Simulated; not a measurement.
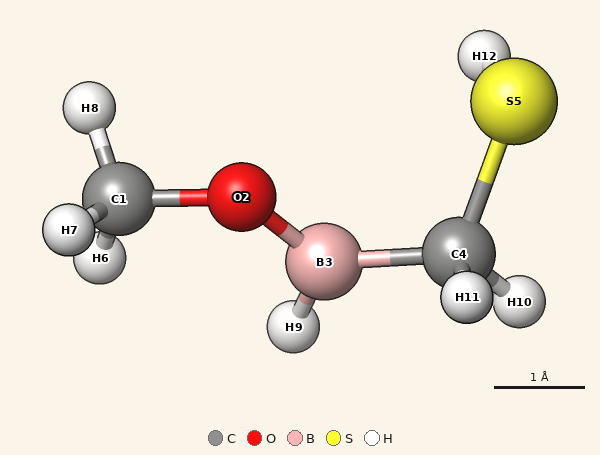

**Figure 1.** The input geometry (ball-and-stick view, seen on its broad side; atoms are numbered from 1 in the order of the input). Bond lengths as drawn: B–C 1.58 Å, B–H 1.22 Å, B–O 1.34 Å, C–H 1.10 to 1.11 Å, C–O 1.41 Å, C–S 1.85 Å and H–S 1.35 Å.

# Run report: C2H7BOS, molecular dynamics (part 1 of 4)

- system: C2H7BOS
- method: RKS B3LYP-D4/def2-SVP

It belongs to a series of runs on one base structure; here: dynamics from the highest image of the converged band. Figures and captions count atoms from 1; the log counts them from 0 in places.

Input file
```yaml
crystal:
  periodic: [false, false, false]
  atoms:
    - { symbol: C, position_ang: [-2.047455, 0.47607, 0.202034] }
    - { symbol: O, position_ang: [-0.661449, 0.33081, 0.435472] }
    - { symbol: B, position_ang: [0.119827, -0.554255, -0.20333] }
    - { symbol: C, position_ang: [1.654688, -0.642926, 0.161921] }
    - { symbol: S, position_ang: [2.512633, 0.985362, 0.292065] }
    - { symbol: H, position_ang: [-2.401273, -0.20661, -0.589031] }
    - { symbol: H, position_ang: [-2.596894, 0.265428, 1.133395] }
    - { symbol: H, position_ang: [-2.257245, 1.51589, -0.094689] }
    - { symbol: H, position_ang: [-0.374747, -1.290931, -1.03658] }
    - { symbol: H, position_ang: [2.214596, -1.310329, -0.510301] }
    - { symbol: H, position_ang: [1.742148, -1.072655, 1.176287] }
    - { symbol: H, position_ang: [2.17227, 1.449046, -0.933242] }
basis:
  gaussian: { orbitals: def2-SVP }
hamiltonian:
  xc: b3lyp
  dispersion: d4
md:
  timestep: 0.5
  n_steps: 200
  ensemble: nve
  temperature: 100.0
  initial_velocities: maxwell_boltzmann
  seed: 8862
```

Run as:
```bash
dft run input.yaml --threads 2 --pin off --max-ram 3072MiB --backend cpu --events-out ev --progress --plain --runs-dir out
```

What the program printed
```
Engine: dft, x86_64-unknown-linux-gnu
Functional definition: B3LYP
  parameter a0 = 0.2
  parameter ax = 0.72
  parameter ac = 0.81
  exchange = (1 - a0 - ax)*slater_x + ax*b88_x + a0*exact_x
  correlation = (1 - ac)*vwn_rpa_c + ac*lyp_c
1192 factors; integrals over basis functions are off by at most 3.2e-4 eV
mean field evaluation 1: about -15734.8249 eV, gradient 5.3e1 eV
mean field evaluation 2: about -15728.8033 eV, gradient 7.5e1 eV
mean field evaluation 4: about -15741.3261 eV, gradient 4.0e0 eV
mean field evaluation 8: about -15741.3948 eV, gradient 4.6e-2 eV
mean field -15741.39479090 eV, -578.4855886649 hartree, gradient 3.8e-5 eV, S^2 0.000000; 0 other end points of the search recorded, 0 dependent functions left out
the calculation of the forces begins
reference -15741.39504638 eV, -578.4855980535 hartree; 24, 24 occupied and 85, 85 virtual orbitals, 1192 factors
md step     0: t =     0.00 fs  T =   100.0 K  F+E_penalty+E_count = -15741.74728970 eV  E_kin = 0.129260 eV  conserved = -15741.61802971 eV  (25 SCF iters)
these checks for a lower state are left out or cut short: starts, cluster_reference, orbital_swaps, neighbouring_geometries, increment
1192 factors; integrals over basis functions are off by at most 3.2e-4 eV
mean field evaluation 16: about -15741.3550 eV, gradient 6.7e-1 eV
mean field -15741.39043096 eV, -578.4854284402 hartree, gradient 5.8e-6 eV, S^2 0.000000; 0 other end points of the search recorded, 0 dependent functions left out
the calculation of the forces begins
reference -15741.39068627 eV, -578.4854378224 hartree; 24, 24 occupied and 85, 85 virtual orbitals, 1192 factors
md step     1: t =     0.50 fs  T =    96.8 K  F+E_penalty+E_count = -15741.74299852 eV  E_kin = 0.125092 eV  conserved = -15741.61790647 eV  (32 SCF iters)
[... from here on the SCF iterations and repeated set-up lines of each step are left out, up to the last step ...]
md step     2: t =     1.00 fs  T =    88.1 K  F+E_penalty+E_count = -15741.73154844 eV  E_kin = 0.113866 eV  conserved = -15741.61768224 eV  (31 SCF iters)
md step     3: t =     1.50 fs  T =    76.5 K  F+E_penalty+E_count = -15741.71632082 eV  E_kin = 0.098889 eV  conserved = -15741.61743184 eV  (24 SCF iters)
md step     4: t =     2.00 fs  T =    65.0 K  F+E_penalty+E_count = -15741.70119228 eV  E_kin = 0.083976 eV  conserved = -15741.61721644 eV  (24 SCF iters)
md step     5: t =     2.50 fs  T =    56.1 K  F+E_penalty+E_count = -15741.68954740 eV  E_kin = 0.072471 eV  conserved = -15741.61707666 eV  (24 SCF iters)
md step     6: t =     3.00 fs  T =    51.5 K  F+E_penalty+E_count = -15741.68360213 eV  E_kin = 0.066568 eV  conserved = -15741.61703374 eV  (24 SCF iters)
md step     7: t =     3.50 fs  T =    51.8 K  F+E_penalty+E_count = -15741.68404167 eV  E_kin = 0.066949 eV  conserved = -15741.61709228 eV  (24 SCF iters)
md step     8: t =     4.00 fs  T =    56.2 K  F+E_penalty+E_count = -15741.68993852 eV  E_kin = 0.072697 eV  conserved = -15741.61724192 eV  (24 SCF iters)
md step     9: t =     4.50 fs  T =    63.0 K  F+E_penalty+E_count = -15741.69893251 eV  E_kin = 0.081477 eV  conserved = -15741.61745562 eV  (24 SCF iters)
md step    10: t =     5.00 fs  T =    69.6 K  F+E_penalty+E_count = -15741.70769075 eV  E_kin = 0.090004 eV  conserved = -15741.61768697 eV  (25 SCF iters)
md step    11: t =     5.50 fs  T =    73.3 K  F+E_penalty+E_count = -15741.71267549 eV  E_kin = 0.094805 eV  conserved = -15741.61787041 eV  (25 SCF iters)
md step    12: t =     6.00 fs  T =    72.1 K  F+E_penalty+E_count = -15741.71119042 eV  E_kin = 0.093258 eV  conserved = -15741.61793243 eV  (25 SCF iters)
md step    13: t =     6.50 fs  T =    65.5 K  F+E_penalty+E_count = -15741.70250714 eV  E_kin = 0.084687 eV  conserved = -15741.61781972 eV  (25 SCF iters)
md step    14: t =     7.00 fs  T =    55.0 K  F+E_penalty+E_count = -15741.68862340 eV  E_kin = 0.071083 eV  conserved = -15741.61754041 eV  (25 SCF iters)
md step    15: t =     7.50 fs  T =    44.0 K  F+E_penalty+E_count = -15741.67404860 eV  E_kin = 0.056858 eV  conserved = -15741.61719092 eV  (24 SCF iters)
md step    16: t =     8.00 fs  T =    36.6 K  F+E_penalty+E_count = -15741.66426543 eV  E_kin = 0.047335 eV  conserved = -15741.61693038 eV  (24 SCF iters)
md step    17: t =     8.50 fs  T =    35.9 K  F+E_penalty+E_count = -15741.66330491 eV  E_kin = 0.046411 eV  conserved = -15741.61689401 eV  (23 SCF iters)
md step    18: t =     9.00 fs  T =    42.3 K  F+E_penalty+E_count = -15741.67172531 eV  E_kin = 0.054623 eV  conserved = -15741.61710250 eV  (24 SCF iters)
md step    19: t =     9.50 fs  T =    53.3 K  F+E_penalty+E_count = -15741.68630428 eV  E_kin = 0.068857 eV  conserved = -15741.61744751 eV  (23 SCF iters)
md step    20: t =    10.00 fs  T =    64.9 K  F+E_penalty+E_count = -15741.70165173 eV  E_kin = 0.083885 eV  conserved = -15741.61776709 eV  (27 SCF iters)
md step    21: t =    10.50 fs  T =    73.3 K  F+E_penalty+E_count = -15741.71266019 eV  E_kin = 0.094719 eV  conserved = -15741.61794125 eV  (24 SCF iters)
md step    22: t =    11.00 fs  T =    76.2 K  F+E_penalty+E_count = -15741.71638294 eV  E_kin = 0.098446 eV  conserved = -15741.61793719 eV  (32 SCF iters)
md step    23: t =    11.50 fs  T =    73.4 K  F+E_penalty+E_count = -15741.71262862 eV  E_kin = 0.094835 eV  conserved = -15741.61779319 eV  (31 SCF iters)
md step    24: t =    12.00 fs  T =    66.4 K  F+E_penalty+E_count = -15741.70344658 eV  E_kin = 0.085868 eV  conserved = -15741.61757850 eV  (25 SCF iters)
md step    25: t =    12.50 fs  T =    57.8 K  F+E_penalty+E_count = -15741.69208422 eV  E_kin = 0.074724 eV  conserved = -15741.61736027 eV  (24 SCF iters)
md step    26: t =    13.00 fs  T =    50.1 K  F+E_penalty+E_count = -15741.68192755 eV  E_kin = 0.064739 eV  conserved = -15741.61718822 eV  (24 SCF iters)
md step    27: t =    13.50 fs  T =    45.3 K  F+E_penalty+E_count = -15741.67568602 eV  E_kin = 0.058594 eV  conserved = -15741.61709245 eV  (24 SCF iters)
md step    28: t =    14.00 fs  T =    44.7 K  F+E_penalty+E_count = -15741.67488176 eV  E_kin = 0.057795 eV  conserved = -15741.61708651 eV  (24 SCF iters)
md step    29: t =    14.50 fs  T =    48.3 K  F+E_penalty+E_count = -15741.67961338 eV  E_kin = 0.062443 eV  conserved = -15741.61717027 eV  (24 SCF iters)
md step    30: t =    15.00 fs  T =    55.1 K  F+E_penalty+E_count = -15741.68855758 eV  E_kin = 0.071227 eV  conserved = -15741.61733018 eV  (24 SCF iters)
md step    31: t =    15.50 fs  T =    63.2 K  F+E_penalty+E_count = -15741.69920474 eV  E_kin = 0.081668 eV  conserved = -15741.61753675 eV  (25 SCF iters)
md step    32: t =    16.00 fs  T =    70.1 K  F+E_penalty+E_count = -15741.70835829 eV  E_kin = 0.090616 eV  conserved = -15741.61774183 eV  (24 SCF iters)
md step    33: t =    16.50 fs  T =    73.5 K  F+E_penalty+E_count = -15741.71292346 eV  E_kin = 0.095043 eV  conserved = -15741.61788088 eV  (25 SCF iters)
md step    34: t =    17.00 fs  T =    72.0 K  F+E_penalty+E_count = -15741.71092393 eV  E_kin = 0.093036 eV  conserved = -15741.61788805 eV  (25 SCF iters)
md step    35: t =    17.50 fs  T =    65.6 K  F+E_penalty+E_count = -15741.70249065 eV  E_kin = 0.084763 eV  conserved = -15741.61772797 eV  (25 SCF iters)
md step    36: t =    18.00 fs  T =    56.4 K  F+E_penalty+E_count = -15741.69033210 eV  E_kin = 0.072898 eV  conserved = -15741.61743397 eV  (24 SCF iters)
md step    37: t =    18.50 fs  T =    48.0 K  F+E_penalty+E_count = -15741.67914005 eV  E_kin = 0.062019 eV  conserved = -15741.61712098 eV  (24 SCF iters)
md step    38: t =    19.00 fs  T =    44.0 K  F+E_penalty+E_count = -15741.67379319 eV  E_kin = 0.056852 eV  conserved = -15741.61694117 eV  (24 SCF iters)
md step    39: t =    19.50 fs  T =    46.5 K  F+E_penalty+E_count = -15741.67705965 eV  E_kin = 0.060067 eV  conserved = -15741.61699292 eV  (24 SCF iters)
md step    40: t =    20.00 fs  T =    54.8 K  F+E_penalty+E_count = -15741.68813642 eV  E_kin = 0.070885 eV  conserved = -15741.61725164 eV  (24 SCF iters)
md step    41: t =    20.50 fs  T =    66.1 K  F+E_penalty+E_count = -15741.70301892 eV  E_kin = 0.085432 eV  conserved = -15741.61758673 eV  (25 SCF iters)
md step    42: t =    21.00 fs  T =    76.3 K  F+E_penalty+E_count = -15741.71645964 eV  E_kin = 0.098613 eV  conserved = -15741.61784691 eV  (27 SCF iters)
md step    43: t =    21.50 fs  T =    82.3 K  F+E_penalty+E_count = -15741.72426212 eV  E_kin = 0.106318 eV  conserved = -15741.61794443 eV  (32 SCF iters)
md step    44: t =    22.00 fs  T =    82.6 K  F+E_penalty+E_count = -15741.72468589 eV  E_kin = 0.106810 eV  conserved = -15741.61787623 eV  (32 SCF iters)
md step    45: t =    22.50 fs  T =    78.0 K  F+E_penalty+E_count = -15741.71857693 eV  E_kin = 0.100880 eV  conserved = -15741.61769700 eV  (24 SCF iters)
md step    46: t =    23.00 fs  T =    70.5 K  F+E_penalty+E_count = -15741.70858208 eV  E_kin = 0.091103 eV  conserved = -15741.61747877 eV  (25 SCF iters)
md step    47: t =    23.50 fs  T =    62.5 K  F+E_penalty+E_count = -15741.69804549 eV  E_kin = 0.080763 eV  conserved = -15741.61728289 eV  (25 SCF iters)
md step    48: t =    24.00 fs  T =    56.4 K  F+E_penalty+E_count = -15741.69002841 eV  E_kin = 0.072879 eV  conserved = -15741.61714977 eV  (25 SCF iters)
md step    49: t =    24.50 fs  T =    53.8 K  F+E_penalty+E_count = -15741.68663757 eV  E_kin = 0.069538 eV  conserved = -15741.61709979 eV  (24 SCF iters)
md step    50: t =    25.00 fs  T =    55.3 K  F+E_penalty+E_count = -15741.68867089 eV  E_kin = 0.071533 eV  conserved = -15741.61713795 eV  (24 SCF iters)
md step    51: t =    25.50 fs  T =    60.5 K  F+E_penalty+E_count = -15741.69552325 eV  E_kin = 0.078266 eV  conserved = -15741.61725713 eV  (24 SCF iters)
md step    52: t =    26.00 fs  T =    68.0 K  F+E_penalty+E_count = -15741.70530696 eV  E_kin = 0.087869 eV  conserved = -15741.61743785 eV  (25 SCF iters)
md step    53: t =    26.50 fs  T =    75.5 K  F+E_penalty+E_count = -15741.71518721 eV  E_kin = 0.097542 eV  conserved = -15741.61764519 eV  (25 SCF iters)
md step    54: t =    27.00 fs  T =    80.6 K  F+E_penalty+E_count = -15741.72196863 eV  E_kin = 0.104142 eV  conserved = -15741.61782648 eV  (25 SCF iters)
md step    55: t =    27.50 fs  T =    81.3 K  F+E_penalty+E_count = -15741.72294765 eV  E_kin = 0.105031 eV  conserved = -15741.61791662 eV  (24 SCF iters)
md step    56: t =    28.00 fs  T =    76.6 K  F+E_penalty+E_count = -15741.71692222 eV  E_kin = 0.099064 eV  conserved = -15741.61785867 eV  (25 SCF iters)
md step    57: t =    28.50 fs  T =    67.6 K  F+E_penalty+E_count = -15741.70502446 eV  E_kin = 0.087385 eV  conserved = -15741.61763979 eV  (25 SCF iters)
md step    58: t =    29.00 fs  T =    56.9 K  F+E_penalty+E_count = -15741.69083748 eV  E_kin = 0.073514 eV  conserved = -15741.61732388 eV  (25 SCF iters)
md step    59: t =    29.50 fs  T =    48.2 K  F+E_penalty+E_count = -15741.67934648 eV  E_kin = 0.062301 eV  conserved = -15741.61704553 eV  (24 SCF iters)
md step    60: t =    30.00 fs  T =    44.8 K  F+E_penalty+E_count = -15741.67486975 eV  E_kin = 0.057925 eV  conserved = -15741.61694442 eV  (24 SCF iters)
md step    61: t =    30.50 fs  T =    47.9 K  F+E_penalty+E_count = -15741.67896409 eV  E_kin = 0.061889 eV  conserved = -15741.61707484 eV  (23 SCF iters)
md step    62: t =    31.00 fs  T =    55.9 K  F+E_penalty+E_count = -15741.68961905 eV  E_kin = 0.072252 eV  conserved = -15741.61736662 eV  (24 SCF iters)
md step    63: t =    31.50 fs  T =    65.5 K  F+E_penalty+E_count = -15741.70230104 eV  E_kin = 0.084627 eV  conserved = -15741.61767433 eV  (25 SCF iters)
md step    64: t =    32.00 fs  T =    72.9 K  F+E_penalty+E_count = -15741.71213878 eV  E_kin = 0.094269 eV  conserved = -15741.61786929 eV  (26 SCF iters)
md step    65: t =    32.50 fs  T =    75.8 K  F+E_penalty+E_count = -15741.71590759 eV  E_kin = 0.098008 eV  conserved = -15741.61789948 eV  (25 SCF iters)
md step    66: t =    33.00 fs  T =    73.6 K  F+E_penalty+E_count = -15741.71290025 eV  E_kin = 0.095112 eV  conserved = -15741.61778778 eV  (25 SCF iters)
md step    67: t =    33.50 fs  T =    67.3 K  F+E_penalty+E_count = -15741.70464832 eV  E_kin = 0.087051 eV  conserved = -15741.61759769 eV  (25 SCF iters)
md step    68: t =    34.00 fs  T =    59.3 K  F+E_penalty+E_count = -15741.69399450 eV  E_kin = 0.076600 eV  conserved = -15741.61739440 eV  (25 SCF iters)
md step    69: t =    34.50 fs  T =    51.7 K  F+E_penalty+E_count = -15741.68407120 eV  E_kin = 0.066844 eV  conserved = -15741.61722758 eV  (25 SCF iters)
md step    70: t =    35.00 fs  T =    46.7 K  F+E_penalty+E_count = -15741.67749330 eV  E_kin = 0.060366 eV  conserved = -15741.61712702 eV  (25 SCF iters)
md step    71: t =    35.50 fs  T =    45.4 K  F+E_penalty+E_count = -15741.67585345 eV  E_kin = 0.058747 eV  conserved = -15741.61710616 eV  (25 SCF iters)
md step    72: t =    36.00 fs  T =    48.2 K  F+E_penalty+E_count = -15741.67948404 eV  E_kin = 0.062318 eV  conserved = -15741.61716625 eV  (25 SCF iters)
md step    73: t =    36.50 fs  T =    54.3 K  F+E_penalty+E_count = -15741.68743179 eV  E_kin = 0.070134 eV  conserved = -15741.61729764 eV  (24 SCF iters)
md step    74: t =    37.00 fs  T =    62.0 K  F+E_penalty+E_count = -15741.69762545 eV  E_kin = 0.080148 eV  conserved = -15741.61747781 eV  (24 SCF iters)
md step    75: t =    37.50 fs  T =    69.3 K  F+E_penalty+E_count = -15741.70726054 eV  E_kin = 0.089592 eV  conserved = -15741.61766822 eV  (25 SCF iters)
md step    76: t =    38.00 fs  T =    74.0 K  F+E_penalty+E_count = -15741.71343657 eV  E_kin = 0.095622 eV  conserved = -15741.61781441 eV  (25 SCF iters)
md step    77: t =    38.50 fs  T =    74.4 K  F+E_penalty+E_count = -15741.71402249 eV  E_kin = 0.096166 eV  conserved = -15741.61785634 eV  (25 SCF iters)
md step    78: t =    39.00 fs  T =    70.3 K  F+E_penalty+E_count = -15741.70856997 eV  E_kin = 0.090817 eV  conserved = -15741.61775340 eV  (25 SCF iters)
md step    79: t =    39.50 fs  T =    62.9 K  F+E_penalty+E_count = -15741.69888297 eV  E_kin = 0.081365 eV  conserved = -15741.61751812 eV  (25 SCF iters)
md step    80: t =    40.00 fs  T =    55.3 K  F+E_penalty+E_count = -15741.68875206 eV  E_kin = 0.071517 eV  conserved = -15741.61723490 eV  (25 SCF iters)
md step    81: t =    40.50 fs  T =    50.7 K  F+E_penalty+E_count = -15741.68261718 eV  E_kin = 0.065583 eV  conserved = -15741.61703383 eV  (24 SCF iters)
md step    82: t =    41.00 fs  T =    51.5 K  F+E_penalty+E_count = -15741.68358938 eV  E_kin = 0.066571 eV  conserved = -15741.61701856 eV  (24 SCF iters)
md step    83: t =    41.50 fs  T =    57.8 K  F+E_penalty+E_count = -15741.69190530 eV  E_kin = 0.074709 eV  conserved = -15741.61719645 eV  (24 SCF iters)
md step    84: t =    42.00 fs  T =    67.6 K  F+E_penalty+E_count = -15741.70481875 eV  E_kin = 0.087345 eV  conserved = -15741.61747352 eV  (24 SCF iters)
md step    85: t =    42.50 fs  T =    77.6 K  F+E_penalty+E_count = -15741.71800189 eV  E_kin = 0.100283 eV  conserved = -15741.61771891 eV  (25 SCF iters)
md step    86: t =    43.00 fs  T =    84.9 K  F+E_penalty+E_count = -15741.72752638 eV  E_kin = 0.109685 eV  conserved = -15741.61784141 eV  (27 SCF iters)
md step    87: t =    43.50 fs  T =    87.8 K  F+E_penalty+E_count = -15741.73129464 eV  E_kin = 0.113472 eV  conserved = -15741.61782242 eV  (31 SCF iters)
md step    88: t =    44.00 fs  T =    86.4 K  F+E_penalty+E_count = -15741.72939605 eV  E_kin = 0.111696 eV  conserved = -15741.61769971 eV  (31 SCF iters)
md step    89: t =    44.50 fs  T =    82.0 K  F+E_penalty+E_count = -15741.72358597 eV  E_kin = 0.106054 eV  conserved = -15741.61753184 eV  (25 SCF iters)
md step    90: t =    45.00 fs  T =    76.6 K  F+E_penalty+E_count = -15741.71640276 eV  E_kin = 0.099032 eV  conserved = -15741.61737040 eV  (25 SCF iters)
md step    91: t =    45.50 fs  T =    72.0 K  F+E_penalty+E_count = -15741.71034986 eV  E_kin = 0.093100 eV  conserved = -15741.61724966 eV  (24 SCF iters)
md step    92: t =    46.00 fs  T =    69.7 K  F+E_penalty+E_count = -15741.70732776 eV  E_kin = 0.090140 eV  conserved = -15741.61718767 eV  (24 SCF iters)
md step    93: t =    46.50 fs  T =    70.5 K  F+E_penalty+E_count = -15741.70831908 eV  E_kin = 0.091128 eV  conserved = -15741.61719150 eV  (24 SCF iters)
md step    94: t =    47.00 fs  T =    74.3 K  F+E_penalty+E_count = -15741.71326039 eV  E_kin = 0.096000 eV  conserved = -15741.61726050 eV  (24 SCF iters)
md step    95: t =    47.50 fs  T =    80.2 K  F+E_penalty+E_count = -15741.72105584 eV  E_kin = 0.103670 eV  conserved = -15741.61738558 eV  (23 SCF iters)
md step    96: t =    48.00 fs  T =    86.8 K  F+E_penalty+E_count = -15741.72974242 eV  E_kin = 0.112197 eV  conserved = -15741.61754510 eV  (25 SCF iters)
md step    97: t =    48.50 fs  T =    92.2 K  F+E_penalty+E_count = -15741.73686041 eV  E_kin = 0.119159 eV  conserved = -15741.61770114 eV  (25 SCF iters)
md step    98: t =    49.00 fs  T =    94.6 K  F+E_penalty+E_count = -15741.74007202 eV  E_kin = 0.122270 eV  conserved = -15741.61780160 eV  (25 SCF iters)
md step    99: t =    49.50 fs  T =    93.0 K  F+E_penalty+E_count = -15741.73797489 eV  E_kin = 0.120180 eV  conserved = -15741.61779463 eV  (31 SCF iters)
md step   100: t =    50.00 fs  T =    87.6 K  F+E_penalty+E_count = -15741.73087165 eV  E_kin = 0.113215 eV  conserved = -15741.61765695 eV  (25 SCF iters)
md step   101: t =    50.50 fs  T =    80.2 K  F+E_penalty+E_count = -15741.72106710 eV  E_kin = 0.103644 eV  conserved = -15741.61742349 eV  (25 SCF iters)
md step   102: t =    51.00 fs  T =    73.6 K  F+E_penalty+E_count = -15741.71227400 eV  E_kin = 0.095082 eV  conserved = -15741.61719160 eV  (25 SCF iters)
md step   103: t =    51.50 fs  T =    70.4 K  F+E_penalty+E_count = -15741.70811066 eV  E_kin = 0.091034 eV  conserved = -15741.61707631 eV  (24 SCF iters)
md step   104: t =    52.00 fs  T =    72.1 K  F+E_penalty+E_count = -15741.71036325 eV  E_kin = 0.093224 eV  conserved = -15741.61713952 eV  (25 SCF iters)
md step   105: t =    52.50 fs  T =    77.9 K  F+E_penalty+E_count = -15741.71806987 eV  E_kin = 0.100725 eV  conserved = -15741.61734454 eV  (25 SCF iters)
```

Run time: the B3LYP-D4/def2-SVP dynamics run behind this (12 atoms in its input) took 3.2 min of wall time on 2 threads of AMD EPYC 9R45 (Zen 5), with a peak memory of 0.25 GiB. The host was shared with other jobs. The program was a development build.
